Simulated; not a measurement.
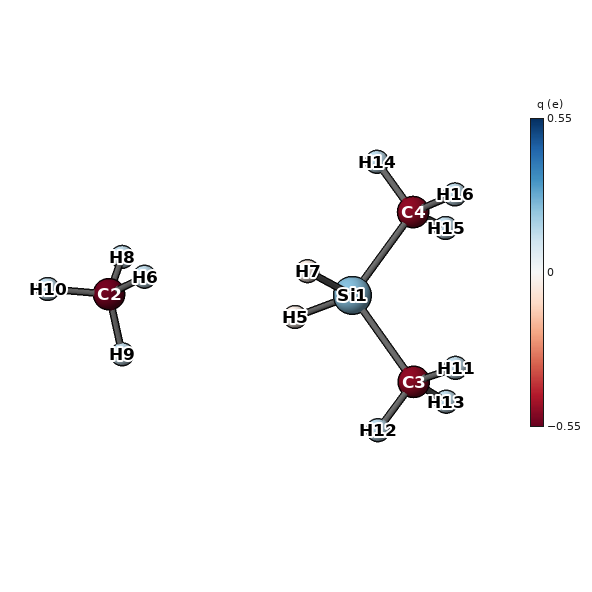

Atoms are coloured by their Mulliken charges. The geometry was computed by an optimisation with PBE0-D4/def2-TZVP. No frequency run is at hand to confirm it as a minimum. Method: RKS PBE0-D4/def2-TZVP.

List the Mulliken charges.

| atom | value (e) |
| --- | --- |
| Si1 | 0.24 |
| C2 | −0.53 |
| C3 | −0.49 |
| C4 | −0.49 |
| H5 | −0.04 |
| H6 | 0.14 |
| H7 | −0.04 |
| H8 | 0.13 |
| H9 | 0.13 |
| H10 | 0.13 |
| H11 | 0.14 |
| H12 | 0.14 |
| H13 | 0.14 |
| H14 | 0.14 |
| H15 | 0.14 |
| H16 | 0.14 |

Mulliken values depend strongly on the basis set and can even reverse the polarity of a bond.

Run time: the PBE0-D4/def2-TZVP run behind this (16 atoms in its input) took 32 s of wall time on 8 threads of Arm Neoverse V1. The host was shared with other jobs. The program was a development build.
